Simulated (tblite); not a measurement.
Frequency calculation, with input and output: C3H12BNSi2

C3H12BNSi2, computed with GFN2-xTB harmonic vibrations, gas phase (tblite 0.8.0).

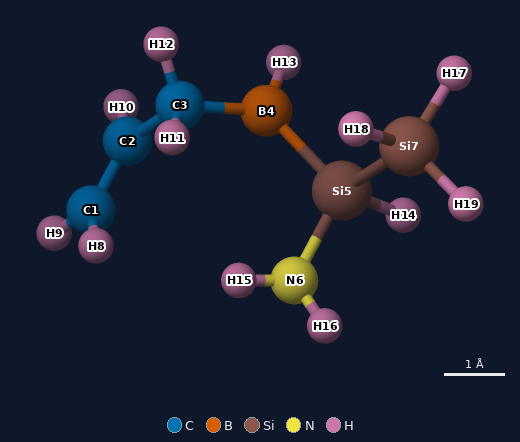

Fig. 1: The input geometry (ball-and-stick view, seen at a tilt; atoms are numbered from 1 in the order of the input).

**The input**
```
{"job": {"kind": "ir", "xc": "GFN2-xTB", "basis": "xTB"}, "charge": 0, "multiplicity": 1}
C     -2.677362    -0.903360    -1.239458
C     -2.501620     0.052112    -0.344353
C     -1.459005     0.030397     0.736984
B     -0.410905     1.138738     0.308168
Si     1.301260     0.681568    -0.496668
N      1.120813    -0.657501    -1.592109
Si     2.872421     0.238683     1.184493
H     -2.079626    -1.800397    -1.242600
H     -3.437245    -0.838786    -1.999607
H     -3.122518     0.938009    -0.372218
H     -1.047010    -0.977493     0.813541
H     -1.950266     0.267828     1.684690
H     -0.698556     2.254389     0.536666
H      1.922431     1.683973    -1.392085
H      0.449830    -1.377189    -1.381408
H      1.939173    -1.072494    -2.007393
H      3.112753     1.377735     2.075412
H      2.467975    -0.867326     2.066120
H      4.187654    -0.159635     0.669526
```

The first line tells a small driver script what to run in tblite; the rest is the geometry in Å.

Command:
```bash
OMP_NUM_THREADS=1 python <driver script> task.json out
```

**Output**
```
mode    cm-1     km/mol
  1     -13.4      0.35
  2      34.0      0.29
  3      36.0      0.17
  4      64.6      0.38
  5     107.9      3.69
  6     126.8      0.56
  7     152.9      4.31
  8     174.8     17.66
  9     227.6      4.77
 10     296.0     13.08
 11     399.6     18.31
 12     413.2      8.57
 13     419.1      0.59
 14     423.9      7.99
 15     488.1    235.41
 16     567.3     40.51
 17     603.3     86.78
 18     613.2     59.57
 19     671.9      8.00
 20     693.9    113.41
 21     787.9    643.00
 22     814.3      8.34
 23     819.5    190.91
 24     828.9     62.34
 25     840.8     80.99
 26     870.9    111.49
 27     882.4     25.92
 28     928.1      1.62
 29     985.1     39.23
 30    1018.5     16.78
 31    1038.3      2.34
 32    1122.9    107.37
 33    1152.3     35.55
 34    1225.2     20.08
 35    1294.0     10.87
 36    1414.4      7.91
 37    1487.8      1.61
 38    1535.0     35.73
 39    1702.3     23.65
 40    2096.1    328.15
 41    2183.7    427.55
 42    2213.4    317.10
 43    2226.1    301.85
 44    2612.3    134.44
 45    2945.9     38.32
 46    2977.5     36.41
 47    3055.8     40.72
 48    3095.7     27.04
 49    3121.3     64.63
 50    3475.8      1.32
 51    3511.1      1.44
```

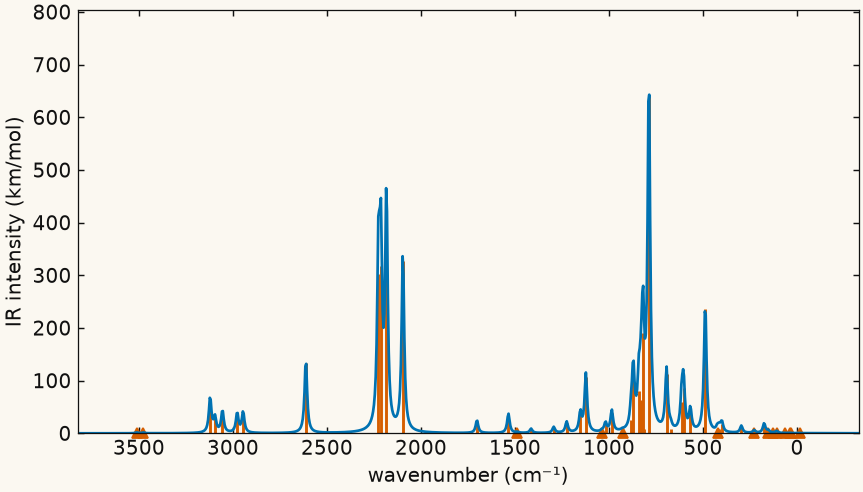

Fig. 2: Harmonic infrared spectrum, unscaled: sticks (degenerate modes added up, dark ones marked on the axis) with a Lorentzian envelope of 16 cm⁻¹ full width, scaled to the tallest stick; imaginary modes are drawn at negative wavenumbers. 51 modes from 13i to 3511 cm⁻¹, 1 imaginary beyond 8i (13i cm⁻¹): not a clean minimum; so soft a mode can be a shallow saddle, an incomplete relaxation or noise of the force constants. The strongest line is at 788 cm⁻¹ (643 km/mol).

**Results in brief**

- outcome: converged
- total energy: −546.6896 eV
- zero-point energy: 86.8860 kcal/mol
- hardware: 1 CPU thread, shared host
- wall time: 1.3 s
- peak memory: 0.18 GiB

Hardware used: one thread of Arm Neoverse N1. The machine was shared with other jobs.
